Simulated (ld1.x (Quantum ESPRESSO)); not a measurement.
# A TM potential for Re, from input to tests

Aim: build the potential from the settings below, then test how well it stands in for the atom: other configurations, scattering, ghost states and the plane-wave cutoff that it needs.

The numbers are computed with ld1.x (Quantum ESPRESSO) 7.5 (PBE, fully relativistic, spin-unpolarised reference atom).

## Step 1: The atom and the settings

The settings as typed:

- element: rhenium (Re, Z = 75)
- type: norm-conserving Troullier–Martins (Kleinman–Bylander form)
- frozen core: [Xe] 4f14
- valence charge: 7
- reference configuration: 5d5 6s2 6p0
- partial waves: 6s (bound): rc 2.56 bohr; 5d (bound): rc 1.52 bohr; 6p (bound, empty): rc 2.46 bohr
- local potential: the p channel
- core correction: not asked for

An earlier all-electron run gives the scale for the radii.

All-electron outer shells of the reference configuration (PBE, scalar-relativistic, ld1.x):

| shell | level (eV) | outermost node (bohr) | outermost maximum (bohr) |
| --- | --- | --- | --- |
| 5p | -47.01 | 0.56 | 1.06 |
| 4f | -42.31 | – | 0.41 |
| 6s | -5.94 | 1.24 | 2.57 |
| 5d | -5.37 | 0.62 | 1.41 |
| 6p | -1.32 | 1.48 | 3.65 |

## Step 2: Generation

The input, Re.in:

```
 &input
   title='Re', zed=75., rel=2, dft='PBE', iswitch=3,
   config='[Xe] 4f14 5d5 6s2 6p0', rel_dist='average',
   nld=5, rlderiv=2.80, eminld=-2.0, emaxld=5.0, deld=0.02
 /
 &inputp
   pseudotype=2, tm=.true., lloc=1,
   nlcc=.false.,
   file_pseudopw='Re.UPF', file_wfcaegen='ae.wfc', file_wfcncgen='nc.wfc', file_beta='beta', file_chi='chi'
 /
3
6S  1  0   2.00   0.00  2.56  2.56  0.0
5D  3  2   5.00   0.00  1.52  1.52  0.0
6P  2  1   0.00   0.00  2.46  2.46  0.0
 &test
   configts(1)='5d5 6s2 6p0'
 /
```

The run is started by

```bash
$ ld1.x < Re.in > Re.out
```

The output, Re.out (without the banner and most projector matrices):

```text
     Program LD1 v.7.5
     --------------------------- All-electron run ----------------------------

     Re
     dirac relativistic calculation

     atomic number is 75.00
     dft =PBE   lsd =0 sic =0 latt =0  beta=0.20 tr2=1.0E-14
     Exchange-correlation= PBE
                           (   1   4   3   4   0   0   0)
     mesh =1275 r(mesh) = 100.23444 a.u. xmin = -7.00 dx = 0.01250
     1 Ry =  13.60569312 eV, c = 137.03599908

     n l j   nl                  e(Ry)          e(Ha)          e(eV)
     Spin orbit split results
     1 0 0.5 1S 1( 2.00)     -5259.8009     -2629.9004    -71563.2368
     2 0 0.5 2S 1( 2.00)      -911.2838      -455.6419    -12398.6479
     2 1 0.5 2P 1( 2.00)      -871.8493      -435.9246    -11862.1139
     2 1 1.5 2P 1( 4.00)      -766.0217      -383.0109    -10422.2563
     3 0 0.5 3S 1( 2.00)      -210.9619      -105.4810     -2870.2832
     3 1 0.5 3P 1( 2.00)      -193.3868       -96.6934     -2631.1612
     3 1 1.5 3P 1( 4.00)      -170.4042       -85.2021     -2318.4673
     4 0 0.5 4S 1( 2.00)       -44.0235       -22.0117      -598.9696
     4 1 0.5 4P 1( 2.00)       -36.6949       -18.3474      -499.2591
     4 1 1.5 4P 1( 4.00)       -31.3336       -15.6668      -426.3156
     3 2 1.5 3D 1( 4.00)      -140.9406       -70.4703     -1917.5951
     3 2 2.5 3D 1( 6.00)      -135.9528       -67.9764     -1849.7321
     5 0 0.5 5S 1( 2.00)        -6.2512        -3.1256       -85.0513
     5 1 0.5 5P 1( 2.00)        -4.0379        -2.0190       -54.9387
     5 1 1.5 5P 1( 4.00)        -3.2309        -1.6155       -43.9591
     4 2 1.5 4D 1( 4.00)       -19.3164        -9.6582      -262.8130
     4 2 2.5 4D 1( 6.00)       -18.3260        -9.1630      -249.3381
     4 3 2.5 4F 1( 6.00)        -3.2039        -1.6020       -43.5918
     4 3 3.5 4F 1( 8.00)        -3.0194        -1.5097       -41.0804
     5 2 1.5 5D 1( 2.00)        -0.4344        -0.2172        -5.9103
     5 2 2.5 5D 1( 3.00)        -0.3696        -0.1848        -5.0283
     6 0 0.5 6S 1( 2.00)        -0.4372        -0.2186        -5.9490
     6 1 0.5 6P 1( 0.00)        -0.1255        -0.0627        -1.7074
     6 1 1.5 6P 1( 0.00)        -0.0876        -0.0438        -1.1915
     Averaged results
     1 0     1S 1( 2.00)     -5259.8009     -2629.9004    -71563.2368
     2 0     2S 1( 2.00)      -911.2838      -455.6419    -12398.6479
     2 1     2P 1( 6.00)      -801.2976      -400.6488    -10902.2088
     3 0     3S 1( 2.00)      -210.9619      -105.4810     -2870.2832
     3 1     3P 1( 6.00)      -178.0651       -89.0325     -2422.6986
     4 0     4S 1( 2.00)       -44.0235       -22.0117      -598.9696
     4 1     4P 1( 6.00)       -33.1207       -16.5604      -450.6301
     3 2     3D 1(10.00)      -137.9479       -68.9740     -1876.8773
     5 0     5S 1( 2.00)        -6.2512        -3.1256       -85.0513
     5 1     5P 1( 6.00)        -3.4999        -1.7500       -47.6190
     4 2     4D 1(10.00)       -18.7222        -9.3611      -254.7280
     4 3     4F 1(14.00)        -3.0985        -1.5492       -42.1567
     5 2     5D 1( 5.00)        -0.3955        -0.1978        -5.3811
     6 0     6S 1( 2.00)        -0.4372        -0.2186        -5.9490
     6 1     6P 1( 0.00)        -0.1002        -0.0501        -1.3635

     final scf error:  6.3E-15 reached in  28 iterations

     Etot =  -33435.567567 Ry,  -16717.783783 Ha, -454914.071707 eV

     Ekin =   37821.397676 Ry,   18910.698838 Ha,  514586.330262 eV
     Encl =  -83658.536991 Ry,  -41829.268495 Ha,-1138232.381414 eV
     Eh   =   13067.403076 Ry,    6533.701538 Ha,  177791.076165 eV
     Exc  =    -665.831328 Ry,    -332.915664 Ha,   -9059.096719 eV

     normalization and overlap integrals

     s(1S/1S) =  1.000000  <r> =   0.0180  <r2> =    0.0004  r(max) =   0.0112
     s(2S/2S) =  1.000000  <r> =   0.0756  <r2> =    0.0068  r(max) =   0.0644
     s(2P/2P) =  1.000000  <r> =   0.0625  <r2> =    0.0049  r(max) =   0.0483
     s(2P/2P) =  1.000000  <r> =   0.0705  <r2> =    0.0061  r(max) =   0.0547
     s(3S/3S) =  1.000000  <r> =   0.1969  <r2> =    0.0445  r(max) =   0.1818
     s(3P/3P) =  1.000000  <r> =   0.1870  <r2> =    0.0408  r(max) =   0.1708
     s(3P/3P) =  1.000000  <r> =   0.2019  <r2> =    0.0473  r(max) =   0.1841
     s(4S/4S) =  1.000000  <r> =   0.4404  <r2> =    0.2192  r(max) =   0.4148
     s(4P/4P) =  1.000000  <r> =   0.4450  <r2> =    0.2256  r(max) =   0.4148
     s(4P/4P) =  1.000000  <r> =   0.4784  <r2> =    0.2605  r(max) =   0.4415
     s(3D/3D) =  1.000000  <r> =   0.1765  <r2> =    0.0366  r(max) =   0.1451
     s(3D/3D) =  1.000000  <r> =   0.1811  <r2> =    0.0384  r(max) =   0.1488
     s(5S/5S) =  1.000000  <r> =   1.0365  <r2> =    1.2073  r(max) =   0.9347
     s(5P/5P) =  1.000000  <r> =   1.1373  <r2> =    1.4656  r(max) =   1.0075
     s(5P/5P) =  1.000000  <r> =   1.2400  <r2> =    1.7446  r(max) =   1.0860
     s(4D/4D) =  1.000000  <r> =   0.4934  <r2> =    0.2822  r(max) =   0.4361
     s(4D/4D) =  1.000000  <r> =   0.5048  <r2> =    0.2952  r(max) =   0.4471
     s(4F/4F) =  1.000000  <r> =   0.5761  <r2> =    0.4128  r(max) =   0.4148
     s(4F/4F) =  1.000000  <r> =   0.5849  <r2> =    0.4261  r(max) =   0.4200
     s(5D/5D) =  1.000000  <r> =   1.8812  <r2> =    4.2967  r(max) =   1.3945
     s(5D/5D) =  1.000000  <r> =   1.9719  <r2> =    4.7494  r(max) =   1.4478
     s(6S/6S) =  1.000000  <r> =   3.0724  <r2> =   10.8071  r(max) =   2.5728
     s(6P/6P) =  1.000000  <r> =   4.3394  <r2> =   22.2179  r(max) =   3.3452
     s(6P/6P) =  1.000000  <r> =   4.9333  <r2> =   28.7998  r(max) =   3.7906

     ------------------------ End of All-electron run ------------------------

     --------------------- Generating NC pseudopotential ---------------------

      Generating local pot.: lloc=1, j= 0.50, matching radius rcloc =   2.4600

      Generating local pot.: lloc=1, j= 1.50, matching radius rcloc =   2.4600

     Fully relativistic calculation: |psi|^2

     Wfc 6S LC norm =  0.99994835 SC norm =  0.00004919 missing  0.00000247

     Wfc 5D LC norm =  0.99985306 SC norm =  0.00014692 missing  0.00000003

     Wfc 5D LC norm =  0.99986511 SC norm =  0.00013233 missing  0.00000256

      Wfc   6S  rcut= 2.541  Using Troullier-Martins method

      Wfc   5D  rcut= 1.503  Using Troullier-Martins method

      Wfc   5D  rcut= 1.503  Using Troullier-Martins method

     ------------------- End of pseudopotential generation -------------------

     [... the all-electron block is printed once more ...]


     Computing logarithmic derivative in   2.79067
     Computing logarithmic derivative in   2.79067
     Computing the partial wave expansion
     R is outside the sphere for l=    0 j= 0.50
       no projector for channel:   1
       no projector for channel:   1
     R is outside the sphere for l=    2 j= 1.50
     R is outside the sphere for l=    2 j= 2.50

     ---------------------- Testing the pseudopotential ----------------------

     Re
     dirac relativistic calculation

     atomic number is 75.00   valence charge is  7.00
     dft =PBE   lsd =0 sic =0 latt =0  beta=0.20 tr2=1.0E-14
     mesh =1275 r(mesh) = 100.23444 xmin = -7.00 dx = 0.01250

     n l  j  nl             e AE (Ry)       e PS (Ry)    De AE-PS (Ry)
     3 2 1.5 5D   1( 2.00)       -0.43440       -0.43436       -0.00004
     3 2 2.5 5D   1( 3.00)       -0.36957       -0.36958        0.00001
     1 0 0.5 6S   1( 2.00)       -0.43724       -0.43724        0.00000
     2 1 0.5 6P   1( 0.00)       -0.12549       -0.09575       -0.02974  !
     2 1 1.5 6P   1( 0.00)       -0.08758       -0.09575        0.00817  !

     eps = 3.1E-15  iter = 11

     Etot =  -33435.567567 Ry,  -16717.783783 Ha, -454914.071707 eV
     Etotps =   -21.338106 Ry,     -10.669053 Ha,    -290.319728 eV

     Ekin =      18.104156 Ry,       9.052078 Ha,     246.319587 eV
     Encl =     -38.126646 Ry,     -19.063323 Ha,    -518.739442 eV
     Ehrt =      19.794969 Ry,       9.897485 Ha,     269.324274 eV
     Ecxc =      -4.437781 Ry,      -2.218891 Ha,     -60.379088 eV
     Epseu=     -16.672804 Ry,      -8.336402 Ha,    -226.845059 eV

     ---------------------- End of pseudopotential test ----------------------
```

It took 2.1 s on 1 thread, shared host. (Generation and the later configuration tests together.)

## Step 3: Transferability test

The input, Re.test.in:

```
 &input
   title='Re', zed=75., rel=2, dft='PBE', iswitch=2,
   config='[Xe] 4f14 5d5 6s2 6p0', rel_dist='average'
 /
 &test
   file_pseudo='Re.UPF', nconf=8,
   configts(1)='5d5 6s2 6p0',
   configts(2)='5d5 6s1 6p0',
   configts(3)='5d5 6s0 6p0',
   configts(4)='5d4 6s0 6p0',
   configts(5)='5d3 6s0 6p0',
   configts(6)='5d5.5 6s1.5 6p0',
   configts(7)='5d5 6s0 6p1',
   configts(8)='5d5 6s1.5 6p0'
 /
```

The run is started by

```bash
$ ld1.x < Re.test.in > Re.test.out
```

Re.test.out, the pseudopotential blocks, each with the warnings that came before it:

```text
     ---------------------- Testing the pseudopotential ----------------------

     Re
     dirac relativistic calculation

     atomic number is 75.00   valence charge is  7.00
     dft =PBE   lsd =0 sic =0 latt =0  beta=0.20 tr2=1.0E-14
     mesh =1275 r(mesh) = 100.23444 xmin = -7.00 dx = 0.01250

     n l  j  nl             e AE (Ry)       e PS (Ry)    De AE-PS (Ry)
     3 2 1.5 5D   1( 2.00)       -0.43440       -0.43436       -0.00004
     3 2 2.5 5D   1( 3.00)       -0.36957       -0.36958        0.00001
     1 0 0.5 6S   1( 2.00)       -0.43724       -0.43724        0.00000
     2 1 0.5 6P   1( 0.00)       -0.12549       -0.09575       -0.02974  !
     2 1 1.5 6P   1( 0.00)       -0.08758       -0.09575        0.00817  !

     eps = 1.8E-15  iter = 11

     Etot =  -33435.567567 Ry,  -16717.783783 Ha, -454914.071707 eV
     Etotps =   -21.338106 Ry,     -10.669053 Ha,    -290.319728 eV

     Ekin =      18.104156 Ry,       9.052078 Ha,     246.319588 eV
     Encl =     -38.126646 Ry,     -19.063323 Ha,    -518.739442 eV
     Ehrt =      19.794969 Ry,       9.897485 Ha,     269.324274 eV
     Ecxc =      -4.437781 Ry,      -2.218891 Ha,     -60.379088 eV
     Epseu=     -16.672804 Ry,      -8.336402 Ha,    -226.845059 eV

     ---------------------- End of pseudopotential test ----------------------

     ---------------------- Testing the pseudopotential ----------------------

     Re
     [...]
     n l  j  nl             e AE (Ry)       e PS (Ry)    De AE-PS (Ry)
     3 2 1.5 5D   1( 2.00)       -0.99254       -0.99338        0.00084
     3 2 2.5 5D   1( 3.00)       -0.92431       -0.92511        0.00080
     1 0 0.5 6S   1( 1.00)       -0.93223       -0.93175       -0.00048
     2 1 0.5 6P   1( 0.00)       -0.55869       -0.50924       -0.04945  !
     2 1 1.5 6P   1( 0.00)       -0.49540       -0.50924        0.01384  !

     eps = 9.4E-15  iter = 21

     Etot =  -33434.887364 Ry,  -16717.443682 Ha, -454904.817082 eV
     Etotps =   -20.657958 Ry,     -10.328979 Ha,    -281.065837 eV
     dEtot_ae =       0.680202 Ry
     dEtot_ps =       0.680148 Ry,   Delta E=       0.000054 Ry

     [...]
     ---------------------- End of pseudopotential test ----------------------

     ---------------------- Testing the pseudopotential ----------------------

     Re
     [...]
     n l  j  nl             e AE (Ry)       e PS (Ry)    De AE-PS (Ry)
     3 2 1.5 5D   1( 2.00)       -1.61709       -1.61643       -0.00066
     3 2 2.5 5D   1( 3.00)       -1.54483       -1.54383       -0.00100
     1 0 0.5 6S   1( 0.00)       -1.47456       -1.46788       -0.00668  !
     2 1 0.5 6P   1( 0.00)       -1.04708       -0.97700       -0.07007  !
     2 1 1.5 6P   1( 0.00)       -0.96073       -0.97700        0.01627  !

     eps = 8.9E-15  iter =  8

     Etot =  -33433.687508 Ry,  -16716.843754 Ha, -454888.492203 eV
     Etotps =   -19.460857 Ry,      -9.730428 Ha,    -264.778442 eV
     dEtot_ae =       1.880059 Ry
     dEtot_ps =       1.877250 Ry,   Delta E=       0.002809 Ry

     [...]
     ---------------------- End of pseudopotential test ----------------------

     Warning: n=1, l=0 expected 0 nodes, found 1
     ---------------------- Testing the pseudopotential ----------------------

     Re
     [...]
     n l  j  nl             e AE (Ry)       e PS (Ry)    De AE-PS (Ry)
     3 2 1.5 5D   1( 1.60)       -2.47706       -2.49002        0.01296  !
     3 2 2.5 5D   1( 2.40)       -2.39551       -2.40680        0.01130  !
     1 0 0.5 6S   1( 0.00)       -2.16024       -2.27633        0.11610  !
     2 1 0.5 6P   1( 0.00)       -1.66220       -1.57734       -0.08486  !
     2 1 1.5 6P   1( 0.00)       -1.54533       -1.57734        0.03200  !

     eps = 6.2E-16  iter =  9

     Etot =  -33431.694293 Ry,  -16715.847147 Ha, -454861.373133 eV
     Etotps =   -17.461977 Ry,      -8.730989 Ha,    -237.582305 eV
     dEtot_ae =       3.873274 Ry
     dEtot_ps =       3.876129 Ry,   Delta E=      -0.002855 Ry

     [...]
     ---------------------- End of pseudopotential test ----------------------

     ---------------------- Testing the pseudopotential ----------------------

     Re
     [...]
     n l  j  nl             e AE (Ry)       e PS (Ry)    De AE-PS (Ry)
     3 2 1.5 5D   1( 1.20)       -3.42094       -3.43957        0.01863  !
     3 2 2.5 5D   1( 1.80)       -3.32985       -3.34558        0.01573  !
     1 0 0.5 6S   1( 0.00)       -2.90757       -2.90757        0.00000
     2 1 0.5 6P   1( 0.00)       -2.34314       -2.27179       -0.07135  !
     2 1 1.5 6P   1( 0.00)       -2.19548       -2.27179        0.07632  !

     eps = 9.5E-15  iter =  7

     Etot =  -33428.803397 Ry,  -16714.401699 Ha, -454822.040490 eV
     Etotps =   -14.555419 Ry,      -7.277709 Ha,    -198.036563 eV
     dEtot_ae =       6.764170 Ry
     dEtot_ps =       6.782687 Ry,   Delta E=      -0.018518 Ry

     [...]
     ---------------------- End of pseudopotential test ----------------------

     ---------------------- Testing the pseudopotential ----------------------

     Re
     [...]
     n l  j  nl             e AE (Ry)       e PS (Ry)    De AE-PS (Ry)
     3 2 1.5 5D   1( 2.20)       -0.38078       -0.37671       -0.00407
     3 2 2.5 5D   1( 3.30)       -0.31853       -0.31491       -0.00362
     1 0 0.5 6S   1( 1.50)       -0.41272       -0.41277        0.00005
     2 1 0.5 6P   1( 0.00)       -0.11317       -0.08683       -0.02634  !
     2 1 1.5 6P   1( 0.00)       -0.07868       -0.08683        0.00815  !

     eps = 9.3E-15  iter = 26

     Etot =  -33435.539699 Ry,  -16717.769849 Ha, -454913.692542 eV
     Etotps =   -21.309237 Ry,     -10.654618 Ha,    -289.926937 eV
     dEtot_ae =       0.027868 Ry
     dEtot_ps =       0.028870 Ry,   Delta E=      -0.001001 Ry

     [...]
     ---------------------- End of pseudopotential test ----------------------

     ---------------------- Testing the pseudopotential ----------------------

     Re
     [...]
     n l  j  nl             e AE (Ry)       e PS (Ry)    De AE-PS (Ry)
     3 2 1.5 5D   1( 2.00)       -1.09044       -1.09374        0.00330
     3 2 2.5 5D   1( 3.00)       -1.02049       -1.02349        0.00300
     1 0 0.5 6S   1( 0.00)       -1.00101       -1.00055       -0.00046
     2 1 0.5 6P   1( 0.33)       -0.61658       -0.56541       -0.05117  !
     2 1 1.5 6P   1( 0.67)       -0.54953       -0.56541        0.01588  !

     eps = 6.1E-15  iter = 13

     Etot =  -33434.465051 Ry,  -16717.232525 Ha, -454899.071209 eV
     Etotps =   -20.229125 Ry,     -10.114562 Ha,    -275.231263 eV
     dEtot_ae =       1.102516 Ry
     dEtot_ps =       1.108982 Ry,   Delta E=      -0.006465 Ry

     [...]
     ---------------------- End of pseudopotential test ----------------------

     ---------------------- Testing the pseudopotential ----------------------

     Re
     [...]
     n l  j  nl             e AE (Ry)       e PS (Ry)    De AE-PS (Ry)
     3 2 1.5 5D   1( 2.00)       -0.70409       -0.70450        0.00041
     3 2 2.5 5D   1( 3.00)       -0.63765       -0.63808        0.00043
     1 0 0.5 6S   1( 1.50)       -0.67794       -0.67798        0.00004
     2 1 0.5 6P   1( 0.00)       -0.33359       -0.29358       -0.04001  !
     2 1 1.5 6P   1( 0.00)       -0.28229       -0.29358        0.01129  !

     eps = 7.2E-15  iter = 30

     Etot =  -33435.289394 Ry,  -16717.644697 Ha, -454910.286971 eV
     Etotps =   -21.059911 Ry,     -10.529955 Ha,    -286.534686 eV
     dEtot_ae =       0.278173 Ry
     dEtot_ps =       0.278195 Ry,   Delta E=      -0.000022 Ry

     [...]
     ---------------------- End of pseudopotential test ----------------------
```

Energies count from the reference configuration 5d5 6s2 6p0; the error is all-electron less pseudo. A star marks tests that logged a warning.

```tsv
valence configuration	charge	ΔE all-electron (eV)	error AE − PS (meV)
5d5 6s1 6p0	+1	9.255	+0.7
5d5 6s0 6p0	+2	25.580	+38
5d4 6s0 6p0 *	+3	52.699	-39
5d3 6s0 6p0	+4	92.031	-252
5d5.5 6s1.5 6p0	0	0.379	-14
5d5 6s0 6p1	+1	15.000	-88
5d5 6s1.5 6p0	+0.5	3.785	-0.3
```

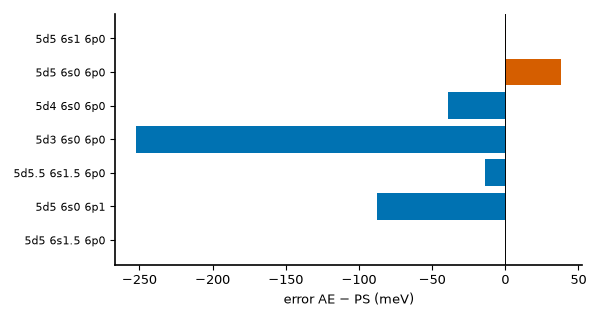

Error of the potential in each test configuration.

## Step 4: Scattering by logarithmic derivatives

Taken from the files of the generation run. The phase is arctan(r·u′/u) with u = r·R, unwrapped, with energies in Ry. A pole is an energy at which the radial function vanishes at the test radius. The pseudo phase is shifted by a multiple of π to meet the all-electron one at the reference energy. Levels narrower than the energy grid can be missing from the poles. The last column is the largest difference on the grid between −1 and +1 Ry.

| channel | radius (bohr) | reference (Ry) | poles AE | poles PS | window around the reference with phases within 0.05 rad (Ry) | largest difference near zero (rad) |
| --- | --- | --- | --- | --- | --- | --- |
| s | 2.79 | -0.44 | 1.47 | 1.62 | below 3.2 | 0.013 |
| p1/2 | 2.79 | -0.13 | 2.60 | 1.81 | not even at the reference energy | 0.459 |
| p3/2 | 2.79 | -0.09 | 3.14 | 1.81 | not even at the reference energy | 0.230 |
| d3/2 | 2.79 | -0.43 | -0.05 | -0.02 | below 0.8 | 0.058 |
| d5/2 | 2.79 | -0.37 | 0.06 | 0.09 | below 0.9 | 0.049 |

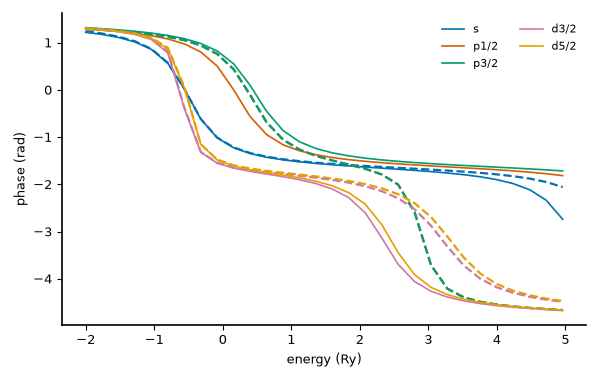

All-electron (solid) and pseudo (dashed) phases against energy.

## Step 5: Cutoff and ghost test in a Bessel basis

A separate test, outside the generator: the pseudo-atom's Hamiltonian at the reference potential is diagonalised in spherical Bessel functions j_l(qr) that vanish at 20 bohr, with q² up to the cutoff.

All-electron valence levels (Ry): 6s -0.4372, 5d3/2 -0.4344, 5d5/2 -0.3696, 6p1/2 -0.1255, 6p3/2 -0.0876. The lowest levels of each channel (Ry) by cutoff; the last column sums, over occupied levels, occupation times the distance from the level at 400 Ry. A positive value at high cutoff is not a bound level.

```tsv
cutoff (Ry)	s #1	s #2	d3/2 #1	d5/2 #1	p1/2 #1	p3/2 #1	f #1	Σ f·Δε (mRy)
8	-2.1993	-0.4332	0.0334	0.0280	-0.0885	-0.0885	0.1112	2136.3
12	-2.6007	-0.4350	-0.1277	-0.1278	-0.0920	-0.0920	0.1112	1343.1
15	-2.6213	-0.4362	-0.2408	-0.2229	-0.0947	-0.0947	0.1112	829.3
21	-2.6246	-0.4371	-0.3967	-0.3444	-0.0955	-0.0955	0.1112	151.3
25	-2.6257	-0.4371	-0.4183	-0.3595	-0.0956	-0.0956	0.1112	62.6
35	-2.6271	-0.4372	-0.4336	-0.3690	-0.0957	-0.0957	0.1112	3.3
40	-2.6279	-0.4372	-0.4339	-0.3691	-0.0957	-0.0957	0.1112	2.6
50	-2.6284	-0.4372	-0.4340	-0.3693	-0.0957	-0.0957	0.1112	1.6
55	-2.6290	-0.4373	-0.4341	-0.3694	-0.0957	-0.0957	0.1112	1.0
70	-2.6295	-0.4373	-0.4344	-0.3696	-0.0957	-0.0957	0.1112	0.1
400	-2.6297	-0.4373	-0.4344	-0.3696	-0.0957	-0.0957	0.1112	0.0
```

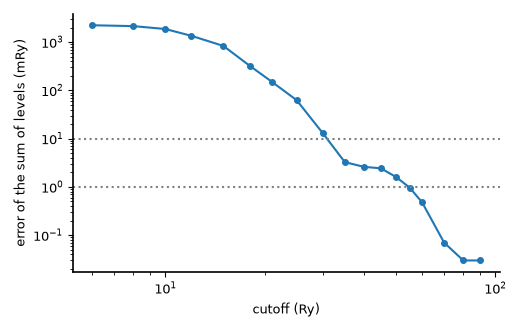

Occupation-weighted error of the valence levels against the cutoff; the dotted lines mark 10 and 1 mRy.

The sum stays within 10 mRy from 35 Ry and within 1 mRy from 55 Ry. The sum leaves out empty levels, which can need more. Ghost test: ghost state, bound below the all-electron valence or empty levels of the same l: s at -35.8 eV.

## Step 6: Results

```
                                                quantity                      value
               cutoffs for 10 and 1 mRy, occupied levels            35 Ry and 55 Ry
                                            bound ghosts             s at -35.78 eV
                            largest test error (AE − PS)  -252 meV, for 5d3 6s0 6p0
largest phase difference near zero energy, channels read                  0.459 rad
```

It has a bound ghost (s), a state that the atom doesn't have, and that rules the file out. By total energies transferability is fair for so large an energy: the largest error is 252 meV on 92.0 eV, for 5d3 6s0 6p0. That test lies far up in energy; among those under 40 eV, nearer to bonding, the largest error is 88 meV. The potential is soft on the atom at that tolerance: the looser tolerance needs 35 Ry. The slowest occupied level is 5d: taken alone it needs 35 Ry to come within 1 mRy, against 18 Ry for 6s. Near zero energy the largest phase difference among the channels read is 0.46 rad, in the p1/2 channel. In the p1/2 channel the atom's pole at 2.60 Ry sits lower, at 1.81 Ry, in the pseudo curve. In the p3/2 channel the atom's pole at 3.14 Ry sits lower, at 1.81 Ry, in the pseudo curve. All of this concerns the isolated atom, not yet a solid.
